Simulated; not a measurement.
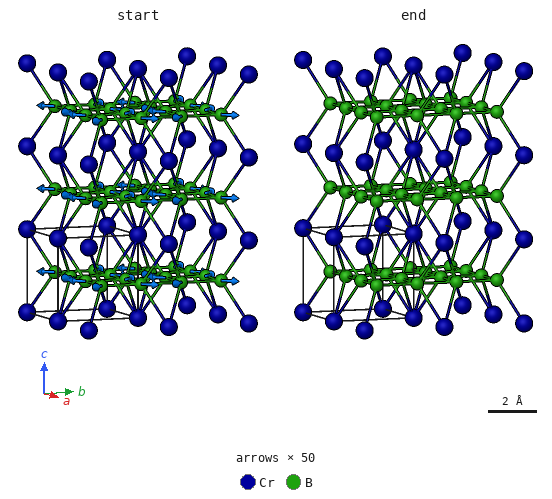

The structure of a crystal of CrB₄ (a generated structure, set up in P4/mmm) (coarse preliminary run) before (left) and after (right) a relaxation, at one scale. The blue arrows give the displacements (the part carried along by the change of the cell is left out), magnified 50 times.

The picture is a ball-and-stick view of the cell of the calculation, repeated 2 × 2 × 3 with one cell outlined, seen slightly off an axis.

Theory: DFT PBE, scalar-relativistic, plane waves, PAW. (plane-wave cutoff 420 eV; k-point mesh 6 × 6 × 6; occupations gaussian; smearing width 0.1 eV; no spin polarisation; cell and atoms relaxed; force threshold 0.04 eV/Å; at most 70 steps)

Question: Describe what moved and what it gained.

Answer: The energy falls by 12.8 meV per cell of the calculation in 3 accepted moves (4 points after the start). The largest force component goes from 0.21 to 0.0058 eV/Å. The pressure goes from 0.52 to −0.02 GPa. At 1 point the geometry stayed and the basis and grid were re-selected for the new cell (energy shift of 0.4 meV per cell of the calculation at most each time). The largest moves relative to the cell, 0.017 Å, are those of B atoms. Cr stays in place. Cell: a = b 3.628 → 3.617 Å (−0.3 %), c 3.535 → 3.582 Å (+1.3 %). Volume +0.7 %. Some distances before and after: B–B 1.810 → 1.780 Å, B–B 1.817 → 1.837 Å, B–Cr 2.182 → 2.189 Å. The space group stays P4/mmm (No. 123).

Run time: the PBE cell relaxation behind this (5 atoms in its input) took 4.3 s (wall time) on one thread of AMD EPYC 9R45 (Zen 5), with a peak memory of 0.41 GiB. The command was `dft run input.yaml --threads 1 --pin off --max-ram 2560MiB --backend cpu --events-out ev --progress --plain --runs-dir out`. The host was shared, so the time is rough. The program was a development build.
